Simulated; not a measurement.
```json
{"atom": "C", "x (Å)": "-0.6681", "y (Å)": "0.0064", "z (Å)": "-1.3131"}
{"atom": "O", "x (Å)": "0.2922", "y (Å)": "-0.7314", "z (Å)": "-0.5945"}
{"atom": "Sn", "x (Å)": "0.6689", "y (Å)": "-0.3009", "z (Å)": "1.2705"}
{"atom": "Br", "x (Å)": "1.3882", "y (Å)": "2.0722", "z (Å)": "1.3162"}
{"atom": "H", "x (Å)": "-0.3895", "y (Å)": "1.0629", "z (Å)": "-1.4095"}
{"atom": "H", "x (Å)": "-0.7368", "y (Å)": "-0.4198", "z (Å)": "-2.3173"}
{"atom": "H", "x (Å)": "-1.6653", "y (Å)": "-0.0460", "z (Å)": "-0.8550"}
{"atom": "H", "x (Å)": "1.9679", "y (Å)": "-1.2957", "z (Å)": "1.7075"}
{"atom": "H", "x (Å)": "-0.7691", "y (Å)": "-0.3943", "z (Å)": "2.1783"}
```

Geometry: PBE0-D4/def2-TZVP; core potentials replace the inner electrons of Sn.

All numbers below come from an electronic-structure code, RKS PBE0-D4/def2-TZVPP.

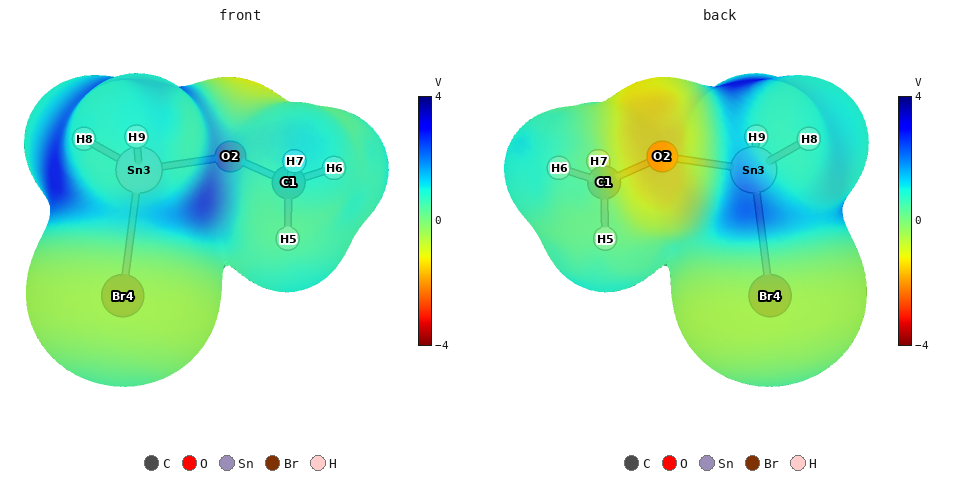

CH5BrOSn (SMILES C[O][SnH2][Br]). The molecular electrostatic potential painted on the density surface at 0.004 e/bohr³, seen from the front and from behind; red is negative and blue positive.

Where is the surface potential most negative and most positive?

Answer. The most negative region (about −1.5 V, or −35 kcal/mol for a unit charge) lies over O2, the most positive (about +3.1 V, or +71 kcal/mol for a unit charge) over Sn3. Br4 shows a σ-hole: about +0.4 V, or +9 kcal/mol for a unit charge at the tip opposite its bond, against about −0.4 V, or −9 kcal/mol for a unit charge on its flanks. O2 is a likely acceptor of a hydrogen bond.

A run of the PBE0-D4/def2-TZVPP single point behind this (9 atoms in its input) took 3.2 s of wall time on 4 threads of Arm Neoverse V1. Launch command: `dft run in.yaml --threads 4 --pin off --events-out ev --progress --plain --max-ram 10444MiB`. The host was shared, so the time is rough. The program was a development build.
